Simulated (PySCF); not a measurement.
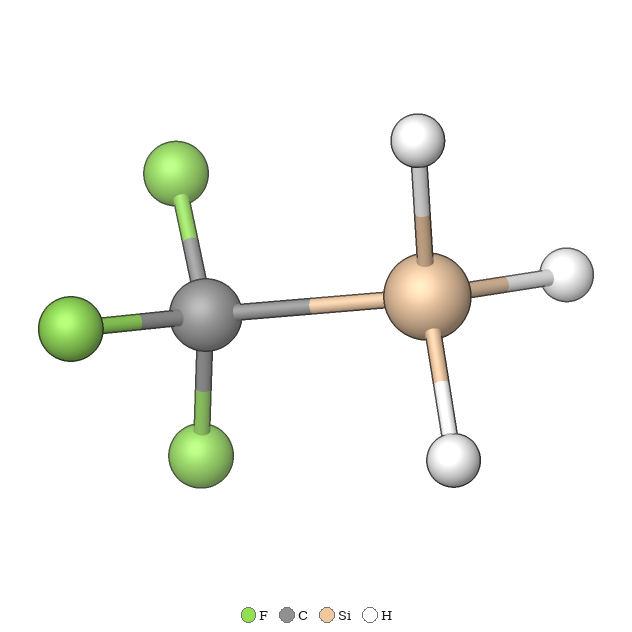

A ball-and-stick model of a molecule.

The geometry was computed by an optimisation with PBE0-D3(BJ)/def2-SVP. No frequency run is at hand to confirm it as a minimum.

Which formula does it have?

CH3F3Si, 8 atoms: 1 carbon, 3 hydrogen, 3 fluorine and 1 silicon.

Name some functional groups or characteristic bonds that it holds.

Among them: C–F bond, Si–H bond.

Describe its rings.

It has no ring.

Give a SMILES string for it.

FC(F)(F)[SiH3]

Count the bonded pairs by element.

3 C–F, 3 Si–H, 1 C–Si.

Run time: the PBE0-D3(BJ)/def2-SVP geometry optimisation behind this (8 atoms in its input) took 33 s on one thread (processor not recorded).
